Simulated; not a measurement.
# Si(111) ending in SH: the two faces of one slab

A Si(111) slab of 6 atomic planes whose upper face ends in SH on 50 % of the surface atoms and hydrogen on the rest, and whose lower face ends in hydrogen (a = 3.840 Å in the plane for the 1 × 1 cell; the run's own cell, to which the k-points belong, is 2 × 2). Each panel weighs the states by their share in the outer region on that side and the vacuum beyond, unfolded onto the zone of the 1 × 1 surface cell. Computed with PBE (a plane-wave cutoff of 420 eV and 3 × 3 × 1 k-points). Zero is the highest filled state on the path.

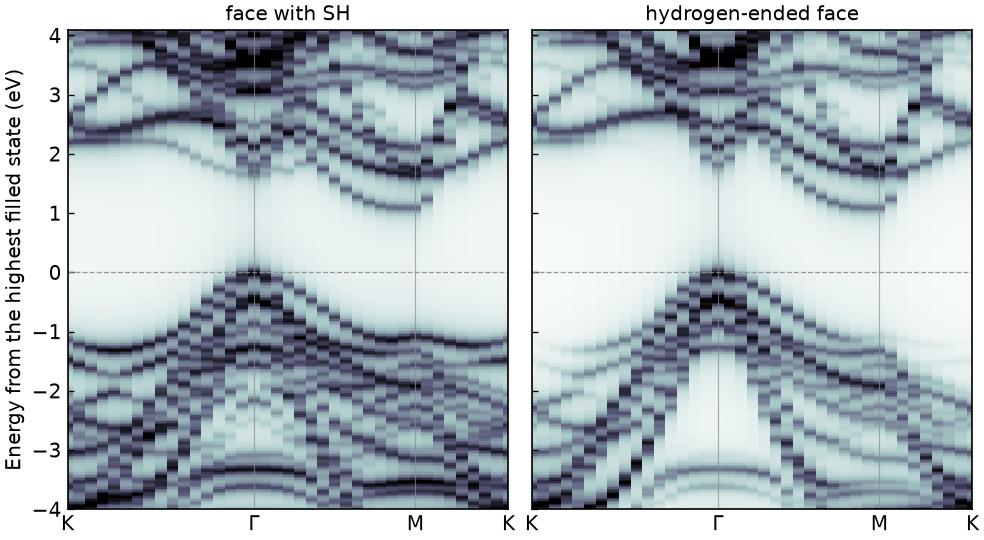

Some levels keep to one side. These, for example, have over 60 % of the weight in the outer layers of one face and under 10 % in those of the other:

| held by | point | energy (eV) | share there (%) | share at the other face (%) |
| --- | --- | --- | --- | --- |
| face with SH | Γ | −1.56 | 90 | 0 |
| face with SH | K | −1.14 | 81 | 2 |
| face with SH | K | −1.48 | 70 | 3 |

The region with SH holds one atomic plane of Si and that of the other face two, so Si's own bands carry less weight in the former. For comparison, half of the levels shown have more than 23 % of their weight in the outer layers with SH and more than 25 % in those of the other face. In so thin a slab bulk bands appear as separate lines too, which reach both faces. For this picture levels are drawn 120 meV wide (full width at half height); dark means much weight. Each panel has its own colour scale. Spin–orbit coupling is left out.

The run (SCF, states at listed k-points and DOS, PBE, Si12H4S, 34 atoms, k-mesh 3×3×1, cutoff 420 eV) took 3.9 min on 4 threads of Arm Neoverse V2, shared host.
